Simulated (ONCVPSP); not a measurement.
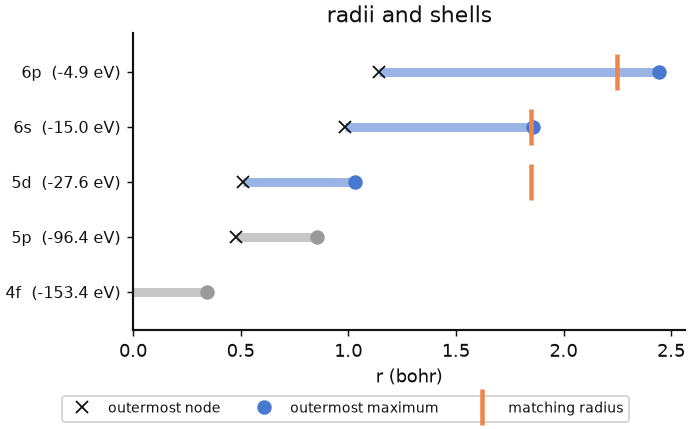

Figure 1. Outer shells of the all-electron reference atom: each bar runs from the outermost node (or the nucleus) to the outermost maximum of u(r); the tick is the radius chosen for the pseudo-wave. Shells without a tick have no pseudo-wave of their own. Levels, nodes and maxima are from ld1.x, scalar-relativistic.

- Radii against the shells: 5d: 1.85 bohr, outside the maximum; 6s: 1.85 bohr, between node and maximum; 6p: 2.25 bohr, between node and maximum.

## Pseudopotential generation for Bi

- system: bismuth (Bi, Z = 83), core [Xe] 4f14, reference valence 5d10 6s1.75 6p3.25, valence charge 15.
- method: ONCV potential, LDA (Perdew-Zunger), scalar-relativistic, made with ONCVPSP 4.0.1

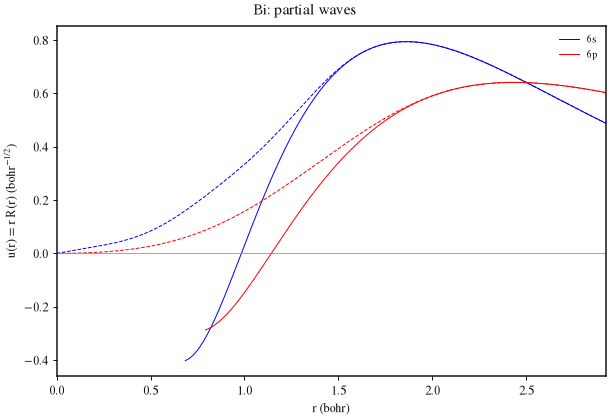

Figure 2. All-electron valence functions (solid) with their pseudo partners (dashed). The innermost oscillations of some all-electron curves aren't drawn. Reference configuration 5d10 6s1.75 6p3.25.

- Matching radii: 6s at 1.85 bohr; 6p at 2.25 bohr. The curves merge smoothly, so the plot gives these only roughly.
- Nodes of the pseudo-waves: 6s has no node; 6p has no node.
- Cutoffs needed: 24 Ha (loose) and 47 Ha (tight), as the cutoffs at which the residual kinetic energy of the hardest occupied pseudo-wave falls to 1 and 0.1 mHa per electron. The potential isn't sound: its ghost test gives GHOST(-) flagged for s at -41.0 eV; GHOST(+) flagged for p at 59.5 eV.

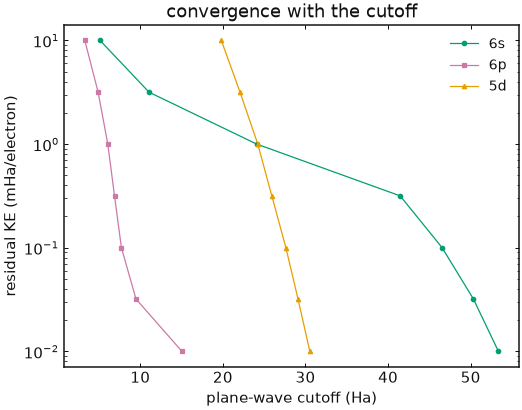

Figure 3. Residual kinetic energy of the pseudo-waves (the first of each channel, and further valence shells) beyond the plane-wave cutoff, as the generator prints it.

- Cutoffs for 1 mHa per electron: 5d: 24 Ha; 6s: 24 Ha; 6p: 6.1 Ha.
- Cutoffs for the occupied states: 24 Ha for 1 mHa and 47 Ha for 0.1 mHa per electron. The first is set by 5d.

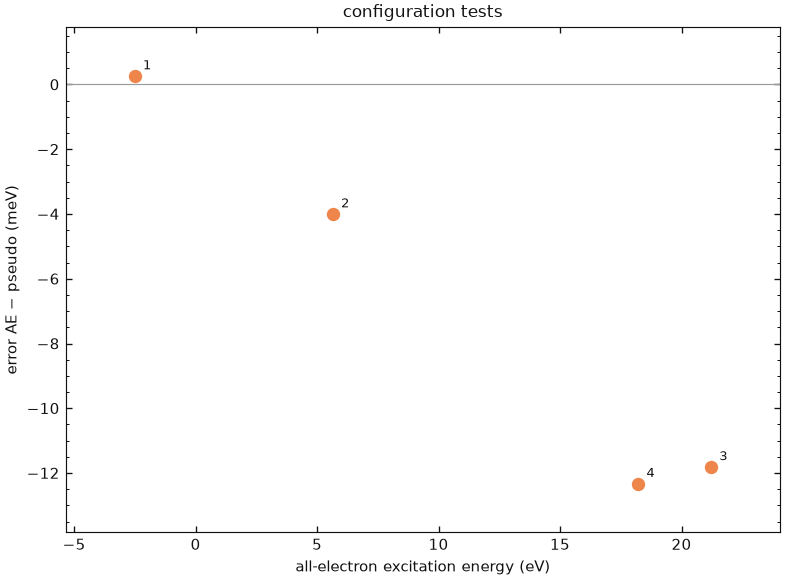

Figure 4. Errors, all-electron minus pseudo, of the energies of valence configurations relative to the unpolarised reference 5d10 6s1.75 6p3.25. Points: 1 = 5d10 6s2 6p3; 2 = 5d10 6s2 6p2; 3 = 5d10 6s2 6p1; 4 = 5d10 6s0 6p5.

- Worst configuration: 5d10 6s0 6p5 (neutral): the error is -12 meV on an all-electron energy of +18.21 eV relative to the reference, or 0.068 %.
- Errors in meV: 5d10 6s2 6p3: +0.3; 5d10 6s2 6p2: -4.0; 5d10 6s2 6p1: -12; 5d10 6s0 6p5: -12.

These pictures come from the run below.

**The input**
```
# ATOM AND REFERENCE CONFIGURATION
# atsym  z   nc   nv     iexc    psfile
  Bi 83.00   12    3        3      upf
#
#   n    l    f
    1    0    2.00
    2    0    2.00
    2    1    6.00
    3    0    2.00
    3    1    6.00
    3    2   10.00
    4    0    2.00
    4    1    6.00
    4    2   10.00
    4    3   14.00
    5    0    2.00
    5    1    6.00
    5    2   10.00
    6    0    1.75
    6    1    3.25
#
# PSEUDOPOTENTIAL AND OPTIMIZATION
# lmax
    2
#
#   l,   rc,      ep,       ncon, nbas, qcut
    0    1.85    0.00    4    8    3.00
    1    2.25    0.00    3    6    4.10
    2    1.85    0.00    4    8    8.00
#
# LOCAL POTENTIAL
# lloc, lpopt,  rc(5),   dvloc0
    2    5    1.85    0.00
#
# VANDERBILT-KLEINMAN-BYLANDER PROJECTORs
# l, nproj, debl
    0    2    0.30
    1    2    3.20
    2    0    0.90
#
# MODEL CORE CHARGE
# icmod, fcfact, rcfact
    0    0.00    0.00
#
# LOG DERIVATIVE ANALYSIS
# epsh1, epsh2, depsh
   -3.00    5.00    0.02
#
# OUTPUT GRID
# rlmax, drl
    6.00    0.01
#
# TEST CONFIGURATIONS
# ncnf
    4
# nvcnf
#   n    l    f
    3
    5    2   10.00
    6    0    2.00
    6    1    3.00
#
    3
    5    2   10.00
    6    0    2.00
    6    1    2.00
#
    3
    5    2   10.00
    6    0    2.00
    6    1    1.00
#
    3
    5    2   10.00
    6    0    0.00
    6    1    5.00
#
```

Command:
```bash
oncvpsp.x < Bi.dat > Bi.out
```

**Output (extracts)**
```
ONCVPSP  (Optimized Norm-Conservinng Vanderbilt PSeudopotential)
scalar-relativistic version 4.0.1

#   n    l    f        energy (Ha)
    1    0    2.00    -3.3301699E+03
    2    0    2.00    -5.9839856E+02
    2    1    6.00    -5.1197291E+02
    3    0    2.00    -1.4444579E+02
    3    1    6.00    -1.1976401E+02
    3    2   10.00    -9.4965177E+01
    4    0    2.00    -3.3138370E+01
    4    1    6.00    -2.5051296E+01
    4    2   10.00    -1.5815117E+01
    4    3   14.00    -5.6373873E+00
    5    0    2.00    -5.8236427E+00
    5    1    6.00    -3.5424790E+00
    5    2   10.00    -1.0140986E+00
    6    0    1.75    -5.5226108E-01
    6    1    3.25    -1.8167846E-01

Reference configufation results
  iterations    22
  all-electron total energy (Ha)   -2.15192279D+04

Begin loop to  construct optimized pseudo wave functions
and semi-local pseudopoentials for all angular momenta

WARNING wellstate: negative energy specified for n= 7 l=  0
WARNING scattering state with energy  0.25000000
WARNING will be used for the first projector

   Wellstate for l =  0  n =  7
     eigenvalue =   0.2500
     asymptotic potential =   0.7500
     half-point radius =  5.4041

Calculating optimized projector #   1

 for l=   0

    Fraction of norm inside rc  0.368163
    Optimizing pswf for qcut=   3.00 a_B^-1,  ecut=   4.49 Ha
    Residual kinetic energy error=  1.47D-02 Ha

    Energy error per electron        Cutoff
         Ha          eV             Ha
         0.01000     0.27211        5.12
         0.00100     0.02721       24.08
         0.00010     0.00272       46.54
         0.00001     0.00027       53.36

Calculating optimized projector #   2

 for l=   0

    Fraction of norm inside rc  0.109419
    Optimizing pswf for qcut=   3.00 a_B^-1,  ecut=   4.49 Ha
    Residual kinetic energy error=  1.01D-02 Ha

    Energy error per electron        Cutoff
         Ha          eV             Ha
         0.01000     0.27211        4.49
         0.00100     0.02721       20.44
         0.00010     0.00272       62.73
         0.00001     0.00027       72.74

   Wellstate for l =  1  n =  8
     eigenvalue =   3.0183
     asymptotic potential =   3.5183
     half-point radius =  3.6734

Calculating optimized projector #   1

 for l=   1

    Fraction of norm inside rc  0.266753
    Optimizing pswf for qcut=   4.09 a_B^-1,  ecut=   8.37 Ha
    Residual kinetic energy error=  4.17D-05 Ha

    Energy error per electron        Cutoff
         Ha          eV             Ha
         0.01000     0.27211        3.28
         0.00100     0.02721        6.07
         0.00010     0.00272        7.71
         0.00001     0.00027       15.04

Calculating optimized projector #   2

 for l=   1

    Fraction of norm inside rc  0.142786
    Optimizing pswf for qcut=   4.09 a_B^-1,  ecut=   8.37 Ha
    Residual kinetic energy error=  4.89D-03 Ha

    Energy error per electron        Cutoff
         Ha          eV             Ha
         0.01000     0.27211        7.91
         0.00100     0.02721       10.32
         0.00010     0.00272       18.83
         0.00001     0.00027       30.90

Calculating optimized projector #   1

 for l=   2

    Fraction of norm inside rc  0.900075
    Optimizing pswf for qcut=   8.00 a_B^-1,  ecut=  31.97 Ha
    Residual kinetic energy error=  3.21D-06 Ha

    Energy error per electron        Cutoff
         Ha          eV             Ha
         0.01000     0.27211       19.81
         0.00100     0.02721       24.22
         0.00010     0.00272       27.63
         0.00001     0.00027       30.53

Construct Vanderbilt / Kleinmman-Bylander projectors

B matrix Hermiticity error, ll=   0
   1   2    6.1164E-05

  Orthonormal projector coefficients  1.2326E+01  3.6576E+00

B matrix Hermiticity error, ll=   1
   1   2   -2.2175E-04

  Orthonormal projector coefficients  7.0353E+00  7.2191E-01

Pseudoatom total energy  -70.354198

Diagnostic tests using Vanderbilt-Kleinman-Bylander pseudopotentials
  1 or more projectors used as specified by nproj input data

   l    rcore       rmatch      e in        delta e   norm test  slope test

   0   1.8596241   1.9160863  -0.5522611  -0.0000025   1.0000738   1.0001442
   0   1.8596241   1.9160863   0.2500000   0.0000039   1.0001857   1.0001857

   1   2.2519594   2.3203338  -0.1816785   0.0000029   1.0000223   0.9998863
   1   2.2519594   2.3203338   3.0183215  -0.0000541   1.0000957   1.0000957

   2   1.8596241   1.9160863  -1.0140986  -0.0000023   0.9999952   1.0000070

 Testing for bound ghosts
   n   l    E NL Schr. Eq   E Basis Diag.   E Cutoff

       0                       -1.505428     75.36  WARNING - GHOST(-)
   1   0       -0.552264       -0.550108     75.36

   2   1       -0.181676       -0.175484     30.08

 Testing for highly-localized positive-energy ghosts
       l    <radius>/rc     E Basis Diag.   E Cutoff

       1        0.362415        2.188277     30.08  WARNING - GHOST(+)

Test configuration 0

   n   l     f        eae           eps        diff
   1   0  2.0000-3330.16990826
   2   0  2.0000 -598.39855819
   2   1  6.0000 -511.97290980
   3   0  2.0000 -144.44579222
   3   1  6.0000 -119.76401049
   3   2 10.0000  -94.96517732
   4   0  2.0000  -33.13837048
   4   1  6.0000  -25.05129566
   4   2 10.0000  -15.81511717
   4   3 14.0000   -5.63738733
   5   0  2.0000   -5.82364275
   5   1  6.0000   -3.54247903
   5   2 10.0000   -1.01409862   -1.01410094   -2.32D-06
   6   0  1.7500   -0.55226108   -0.55226354   -2.45D-06
   6   1  3.2500   -0.18167846   -0.18167551    2.95D-06

    Total energies and differences
      AE_ref= -2.15192279D+04  AE_tst= -2.15192279D+04  dif=  0.00D+00
      PS_ref= -7.03541976D+01  PS_tst= -7.03541976D+01  dif=  0.00D+00
      PSP excitation error=  0.00D+00

Test configuration 1

   n   l     f        eae           eps        diff
   1   0  2.0000-3330.15322789
   2   0  2.0000 -598.38215092
   2   1  6.0000 -511.95653094
   3   0  2.0000 -144.42926115
   3   1  6.0000 -119.74748507
   3   2 10.0000  -94.94867581
   4   0  2.0000  -33.12180616
   4   1  6.0000  -25.03474068
   4   2 10.0000  -15.79857885
   4   3 14.0000   -5.62085733
   5   0  2.0000   -5.80730414
   5   1  6.0000   -3.52628579
   5   2 10.0000   -0.99893779   -0.99860727    3.31D-04
   6   0  2.0000   -0.54242547   -0.54240730    1.82D-05
   6   1  3.0000   -0.17545850   -0.17548152   -2.30D-05

    Total energies and differences
      AE_ref= -2.15192279D+04  AE_tst= -2.15193201D+04  dif= -9.22D-02
      PS_ref= -7.03541976D+01  PS_tst= -7.04463863D+01  dif= -9.22D-02
      PSP excitation error=  9.66D-06

Test configuration 2

   n   l     f        eae           eps        diff
   1   0  2.0000-3330.45649427
   2   0  2.0000 -598.68441808
   2   1  6.0000 -512.25888642
   3   0  2.0000 -144.73128079
   3   1  6.0000 -120.04951389
   3   2 10.0000  -95.25066446
   4   0  2.0000  -33.42367090
   4   1  6.0000  -25.33658715
   4   2 10.0000  -16.10038845
   4   3 14.0000   -5.92262837
   5   0  2.0000   -6.10859411
   5   1  6.0000   -3.82744590
   5   2 10.0000   -1.29858051   -1.29691872    1.66D-03
   6   0  2.0000   -0.82514744   -0.82497786    1.70D-04
   6   1  2.0000   -0.43065359   -0.43067152   -1.79D-05

    Total energies and differences
      AE_ref= -2.15192279D+04  AE_tst= -2.15190204D+04  dif=  2.07D-01
      PS_ref= -7.03541976D+01  PS_tst= -7.01465775D+01  dif=  2.08D-01
      PSP excitation error= -1.47D-04

Test configuration 3

   n   l     f        eae           eps        diff
   1   0  2.0000-3330.80904369
   2   0  2.0000 -599.03503919
   2   1  6.0000 -512.60967032
   3   0  2.0000 -145.08135005
   3   1  6.0000 -120.39959807
   3   2 10.0000  -95.60068611
   4   0  2.0000  -33.77335088
   4   1  6.0000  -25.68621827
   4   2 10.0000  -16.44993687
   4   3 14.0000   -6.27208281
   5   0  2.0000   -6.45679604
   5   1  6.0000   -4.17521276
   5   2 10.0000   -1.64324465   -1.63936581    3.88D-03
   6   0  2.0000   -1.14367484   -1.14323763    4.37D-04
   6   1  1.0000   -0.71841036   -0.71841236   -2.00D-06

    Total energies and differences
      AE_ref= -2.15192279D+04  AE_tst= -2.15184484D+04  dif=  7.79D-01
      PS_ref= -7.03541976D+01  PS_tst= -6.95742746D+01  dif=  7.80D-01
      PSP excitation error= -4.34D-04

Test configuration 4

   n   l     f        eae           eps        diff
   1   0  2.0000-3330.28075008
   2   0  2.0000 -598.50757361
   2   1  6.0000 -512.08169611
   3   0  2.0000 -144.55574400
   3   1  6.0000 -119.87391794
   3   2 10.0000  -95.07492082
   4   0  2.0000  -33.24856988
   4   1  6.0000  -25.16142520
   4   2 10.0000  -15.92512679
   4   3 14.0000   -5.74733400
   5   0  2.0000   -5.93211531
   5   1  6.0000   -3.64981994
   5   2 10.0000   -1.11408597   -1.11694267   -2.86D-03
   6   1  5.0000   -0.22185528   -0.22166859    1.87D-04

    Total energies and differences
      AE_ref= -2.15192279D+04  AE_tst= -2.15185586D+04  dif=  6.69D-01
      PS_ref= -7.03541976D+01  PS_tst= -6.96844119D+01  dif=  6.70D-01
      PSP excitation error= -4.53D-04
```

**Results in brief**

- outcome: generated, with a ghost state
- cutoffs needed: 24 Ha and 47 Ha (the cutoffs at which the residual kinetic energy of the hardest occupied pseudo-wave falls to 1 and 0.1 mHa per electron)
- ghost test: GHOST(-) flagged for s at -41.0 eV; GHOST(+) flagged for p at 59.5 eV
- largest excitation error: -12 meV (all-electron minus pseudo) for 5d10 6s0 6p5, out of 4 test configurations
- clearest signs, in the scattering phases, of states that the all-electron atom lacks: p near 2.2 Ha
- range over which the phases arctan(r R′/R) at the test radius agree within 0.05 rad (a looser test near the poles than one of phase shifts): p: up to about 2.1 Ha; d: up to about 1.5 Ha; s: not judged, the stored energies step over a narrow level; f: not judged, local potential alone
- hardware: 1 CPU thread, shared host
- wall time: 4 s

**Remarks**

The potential has a bound ghost state, so it can't be used as it stands. Warnings of the program, in the generation or the tests: wellstate: negative energy specified for n= 7 l= 0.
